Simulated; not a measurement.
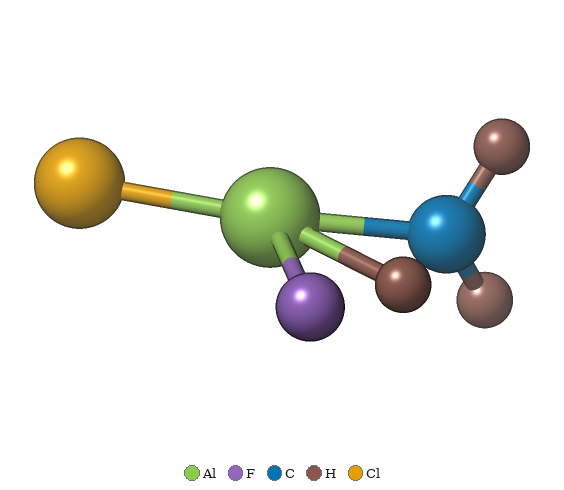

Geometry: start. Method: RKS PBE0-D4/def2-SVP.

Question: Estimate the dipole moment.

Answer: 2.26 D.

Timing: the PBE0-D4/def2-SVP run behind this (7 atoms in its input) took 33 s on 2 threads of Arm Neoverse V2. The host was shared with other jobs. The program was a development build.
